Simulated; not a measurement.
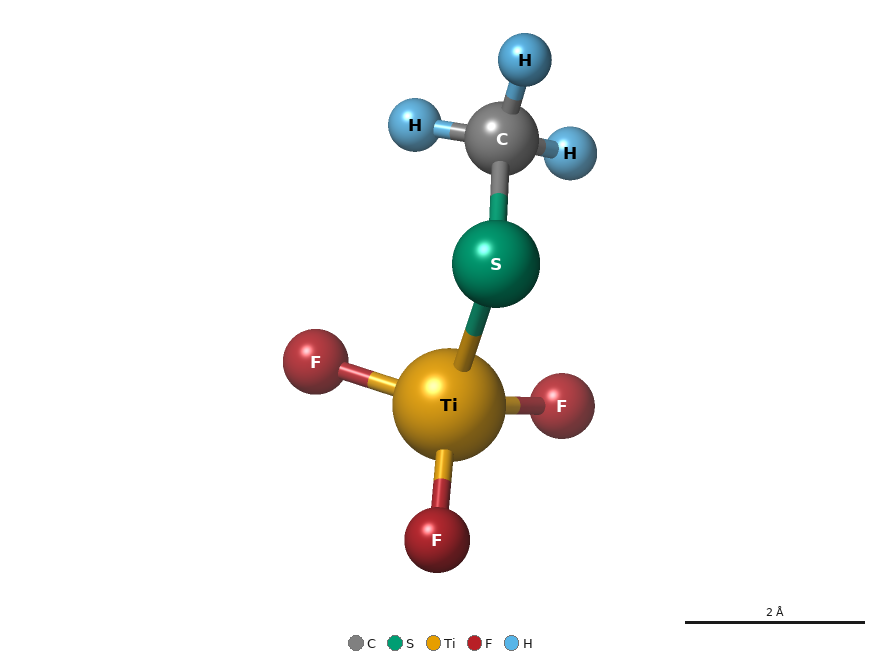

Starting geometry of the run.

Input file:

```yaml
crystal:
  periodic: [false, false, false]
  atoms:
    - {symbol: C, position_ang: [-0.016423, -1.273995, 0.874397]}
    - {symbol: S, position_ang: [1.301977, -0.561032, -0.164904]}
    - {symbol: Ti, position_ang: [0.124641, 1.218523, -0.884689]}
    - {symbol: F, position_ang: [-1.314078, 0.617752, -1.684329]}
    - {symbol: F, position_ang: [1.168832, 2.126914, -1.944303]}
    - {symbol: F, position_ang: [-0.384731, 2.126576, 0.524695]}
    - {symbol: H, position_ang: [-0.304315, -0.581718, 1.665025]}
    - {symbol: H, position_ang: [-0.882642, -1.543247, 0.270823]}
    - {symbol: H, position_ang: [0.395140, -2.176073, 1.326186]}
basis:
  gaussian: {orbitals: "6-31G*"}
hamiltonian: {xc: {name: revPBE}}
md: {timestep: 0.5 fs, n_steps: 50, ensemble: nvt_langevin, temperature: 1000, initial_velocities: maxwell_boltzmann, friction: 0.01, seed: 981}
```

Command:

```sh
dft run in.yaml --threads 4 --pin off --events-out ev --progress --plain --max-ram 11315MiB
```

Result (its end):

```
mean field -43183.80428033 eV, -1586.9755362684 hartree, gradient 1.3e-5 eV, S^2 0.000000; 1 other end points of the search recorded, 0 dependent functions left out
the calculation of the forces begins
reference -43183.80437184 eV, -1586.9755396313 hartree; 37, 37 occupied and 84, 84 virtual orbitals, 1299 factors
md step    50: t =    25.00 fs  T =   539.9 K  F+E_penalty+E_count = -43183.80428033 eV  E_kin = 0.628076 eV  (35 SCF iters)
Total energy: -43183.80437184 eV, -1586.9755396313 hartree
Atom 0 at    -0.315292    -1.177957     0.731367 Å, force    -0.170590    -2.480942     0.183779 eV/Å
Atom 1 at     1.284213    -0.647869    -0.238605 Å, force    -1.236554     0.144500     0.247761 eV/Å
Atom 2 at     0.135895     1.292650    -0.810373 Å, force    -0.453540    -0.324602    -0.210434 eV/Å
Atom 3 at    -1.186897     0.547293    -1.765517 Å, force     0.418195     0.730627     0.471150 eV/Å
Atom 4 at     1.159603     2.303901    -1.816639 Å, force    -0.119327    -0.159211     0.138736 eV/Å
Atom 5 at    -0.448321     2.228986     0.607682 Å, force     0.234590    -0.573740    -0.658779 eV/Å
Atom 6 at    -0.308448    -0.492761     1.594665 Å, force    -0.650980     0.014730    -0.095426 eV/Å
Atom 7 at    -1.406002    -1.243751     0.120675 Å, force     3.079015     0.194644     1.428005 eV/Å
Atom 8 at     0.010702    -2.264915     1.233711 Å, force    -1.100810     2.453994    -1.504793 eV/Å
Dipole moment:    -0.175822    -0.151944     0.243427 e Å
```

The run converged.

Timing: the run behind this (9 atoms in its input) took 55 s (wall time) on 4 threads of AMD EPYC 9R14. The host was shared, and the program was a development build.
